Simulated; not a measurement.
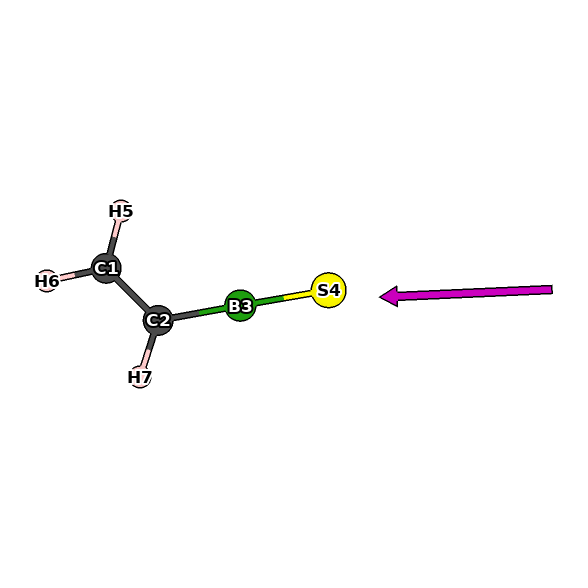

The arrow beside the molecule shows the direction of the dipole moment, from the negative to the positive end (its length means nothing). The computed structure is the end point of a PBE-D4/def2-SVP optimisation. No frequency run is at hand to confirm it as a minimum. Properties computed with RKS PBE-D4/def2-SVP.

How large is the dipole moment?

2.63 D; it points from the side of S4 to the side of H6 (the outermost atoms at the two ends).

Time and hardware: the run behind this (7 atoms in its input) took 9 s on 2 threads of AMD EPYC 7R43. The host was shared, so the time is rough. The program was a development build.
